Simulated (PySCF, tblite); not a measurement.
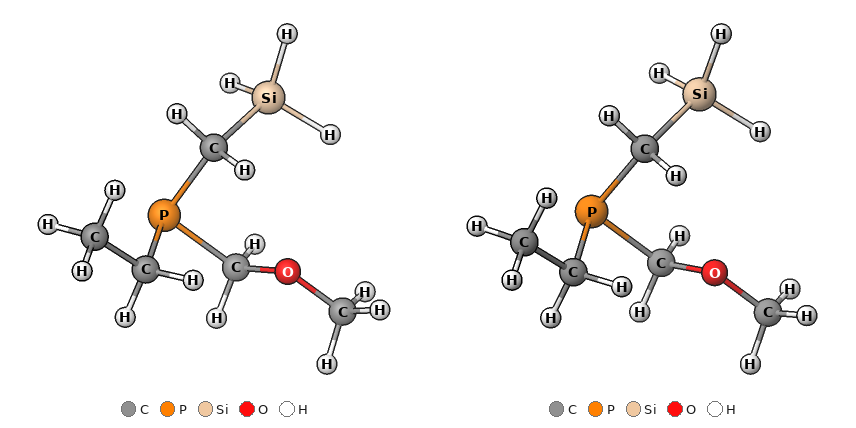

Two views of one molecule.

Computed geometry: GFN2-xTB optimisation. A GFN2-xTB frequency run at this geometry shows a minimum.

Which formula does it have?

Answer. C₅H₁₅OPSi, 23 atoms: 5 carbon, 15 hydrogen, 1 oxygen, 1 phosphorus and 1 silicon.

Which point group does it belong to?

Answer. C1.

More results for the same structure follow; atom numbers are the same in all pictures, views and colours differ.

## Charges

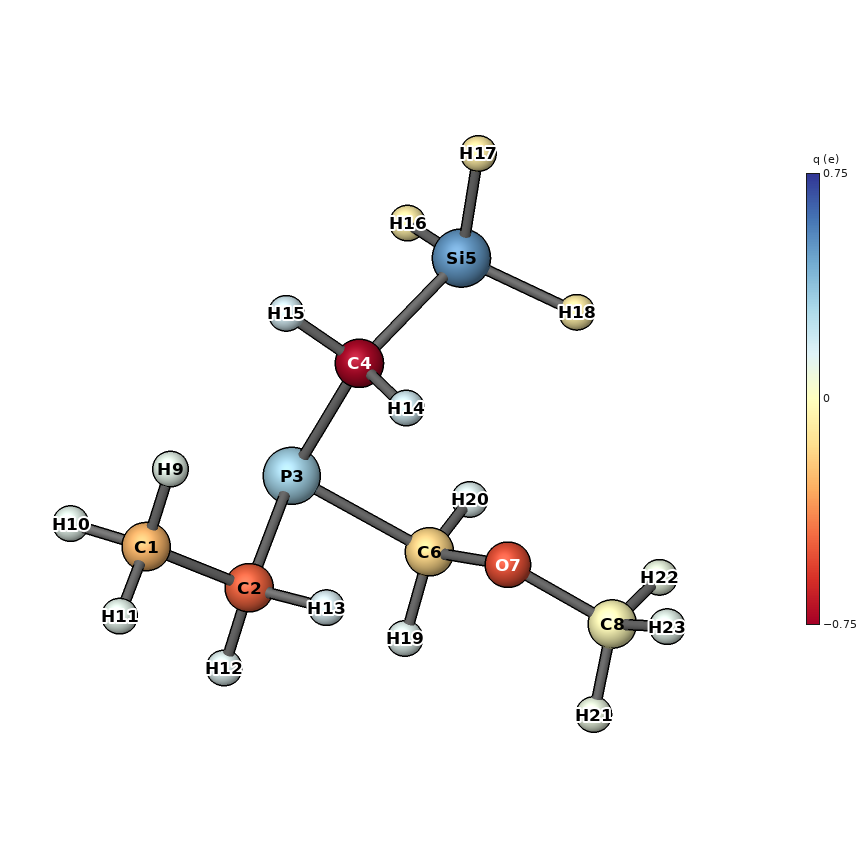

Atoms are coloured by their Mulliken charges. A GFN2-xTB frequency run at this geometry shows a minimum. Properties computed with PBE0/pcSseg-1, gas phase (PySCF 2.14.0).

Which atom carries the highest charge (most positive or least negative)?

Answer. Si5 (0.50 e).

And the lowest?

Answer. C4 (−0.72 e).

Give the Mulliken charges atom by atom.

```csv
atom,value (e)
C1,−0.26
C2,−0.47
P3,0.32
C4,−0.72
Si5,0.50
C6,−0.18
O7,−0.52
C8,−0.02
H9,0.12
H10,0.12
H11,0.12
H12,0.14
H13,0.15
H14,0.18
H15,0.18
H16,−0.07
H17,−0.08
H18,−0.08
H19,0.13
H20,0.14
H21,0.09
H22,0.09
H23,0.12
```

## Quadrupole coupling

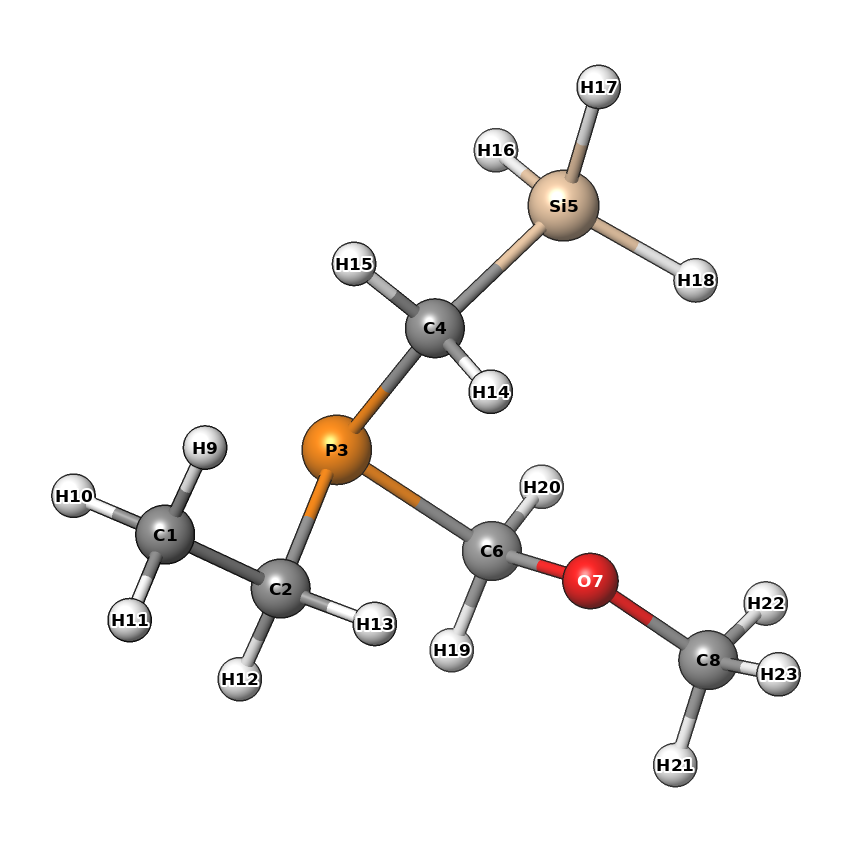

A GFN2-xTB frequency run at this geometry shows a minimum. Electric field gradients from the ground-state density, PBE0/pcSseg-1 (PySCF 2.14.0), non-relativistic apart from any core potentials.

Give the largest field-gradient component, the quadrupole coupling constant and the asymmetry for 17O at O7 (Q = −25.6 mb).

```
atom  V_zz (a.u.)  e²qQ/h (MHz)     η
  O7       −2.035         12.24  0.98
```

## Electronic properties

A GFN2-xTB frequency run at this geometry shows a minimum. Method: PBE0/pcSseg-1, gas phase (PySCF 2.14.0).

What is the HOMO energy (Kohn–Sham orbital)?

Answer. −6.61 eV.

Give the HOMO–LUMO gap at this level.

Answer. 7.46 eV.

Give the dipole moment at this level.

Answer. 1.74 D.

## NMR shielding

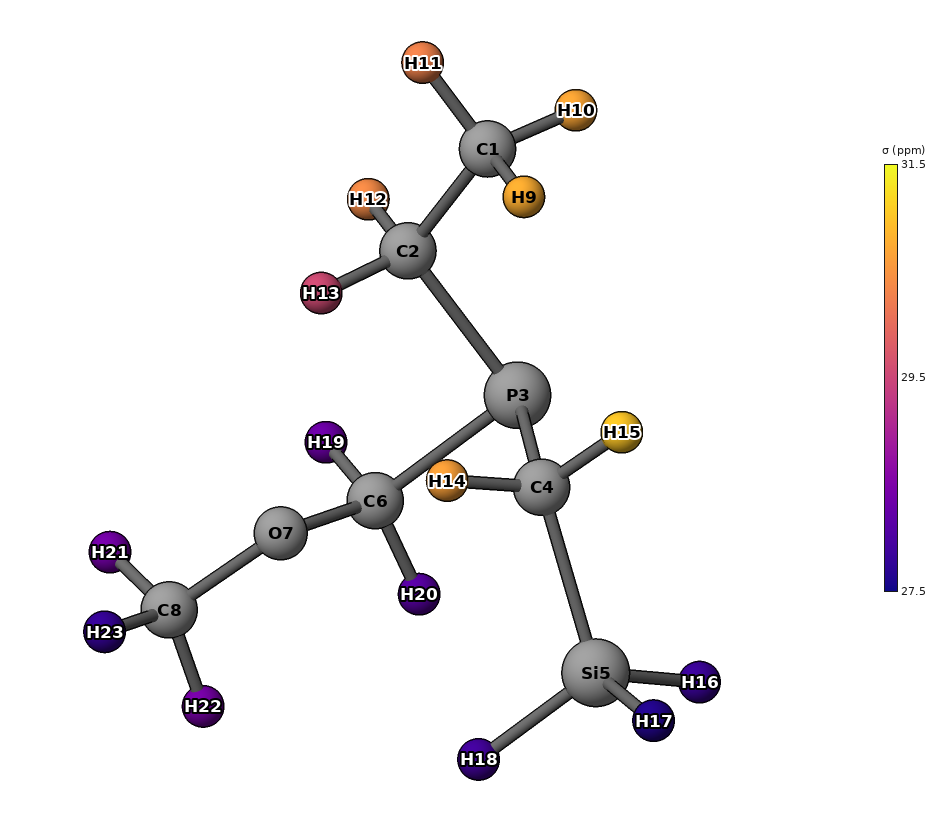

Atoms are coloured by their isotropic NMR shieldings (H only, the others grey). A GFN2-xTB frequency run at this geometry shows a minimum. Level of theory: GIAO PBE0/pcSseg-1 NMR shielding, non-relativistic, gas phase (PySCF 2.14.0).

Give the isotropic NMR shieldings of the H atoms atom by atom.

```tsv
atom	σ (ppm)
H9	30.78
H10	30.70
H11	30.29
H12	30.39
H13	29.57
H14	30.63
H15	31.02
H16	27.86
H17	27.65
H18	27.93
H19	28.33
H20	28.13
H21	28.41
H22	28.45
H23	27.81
```

Mulliken values depend strongly on the basis set and can even reverse the polarity of a bond. The geometry is semi-empirical. Around P, Si such bond lengths and angles can be off by a tenth of an ångström or more and by several degrees, and values that hang on the shape move with them.

Cost: one of the runs behind this, the PBE0/pcSseg-1 NMR shielding run (23 atoms in its input), needed 2.7 min on one thread (processor not recorded).
